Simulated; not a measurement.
# V_As in BAs: formation energy and charge states

An As vacancy (V_As) in BAs (F4̄3m), in a supercell of 54 atoms. The total energies were computed with PBEsol, at geometries from r²SCAN. Zero on the horizontal axis is the valence edge.

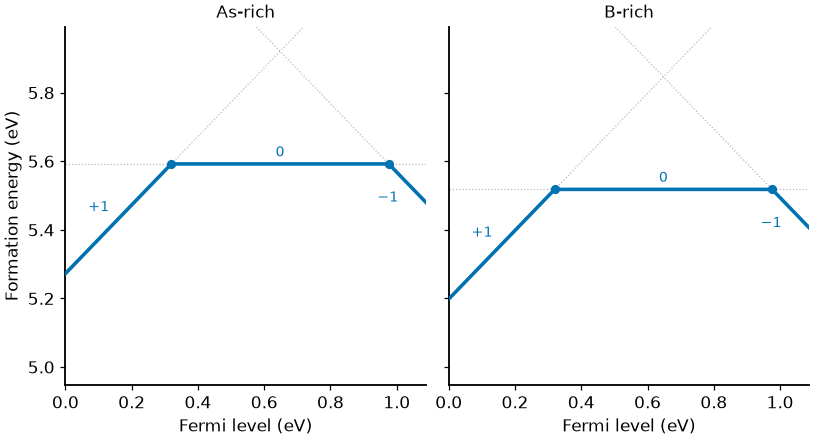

As the Fermi level rises through the gap, the lowest state goes +1 → 0 → −1. The transition levels are ε(+1/0) = 0.32 eV and ε(0/−1) = 0.98 eV above the valence edge. ε(0/−1) lies so close to a band edge that a cell of 54 atoms can't tell it from a shallow level. Going from As-rich to B-rich conditions lowers all formation energies by 0.07 eV and leaves the transition levels where they are. Dotted lines continue the other charge states. Each limit is set by that element alone; where another compound of these elements is stable, the true range is narrower. Charge states from +3 to −1 were run. In charge states +3 and +2 carriers would sit in a band of the host, so they are left out. Charged states carry corrections for the periodic images and the potential's zero, of up to 0.67 eV. The gap of 1.09 eV is that of PBEsol, which is as a rule too small; with a hybrid functional levels can move by several tenths of an eV too.

Wall times in the study that this comes from, which may hold more runs than are used here, all on 4 threads of Arm Neoverse V1, shared host:

| run | level | formula | atoms | charge | k-mesh | cutoff | wall time |
| --- | --- | --- | --- | --- | --- | --- | --- |
| SCF | PBEsol | B27As26 | 53 | -1 | 2×2×2 | 420 eV | 68 s |
| SCF | PBEsol, spin-polarised | B27As26 | 53 | 0 | 2×2×2 | 420 eV | 2.6 min |
| SCF | PBEsol | B27As26 | 53 | +1 | 2×2×2 | 420 eV | 67 s |
| SCF | PBEsol, spin-polarised | B27As26 | 53 | +2 | 2×2×2 | 420 eV | 2.3 min |
| SCF | PBEsol | B27As26 | 53 | +3 | 2×2×2 | 420 eV | 66 s |
| SCF | PBEsol, spin-polarised | B27As26 | 53 | -1 | 2×2×2 | 420 eV | 2.9 min |
| SCF | PBEsol, spin-polarised | B27As26 | 53 | +1 | 2×2×2 | 420 eV | 2.4 min |
| SCF | PBEsol, spin-polarised | B27As26 | 53 | +3 | 2×2×2 | 420 eV | 2.4 min |
| SCF and bands | PBEsol | BAs | 2 | 0 | 6×6×6 | 420 eV | 2.2 s |
| place-levels (post-processing) | PBEsol | B27As26 | 53 | 0 | – | – | 0.46 s |

Each time is that of one step. Some steps read the files of earlier runs, which need not all be listed here.
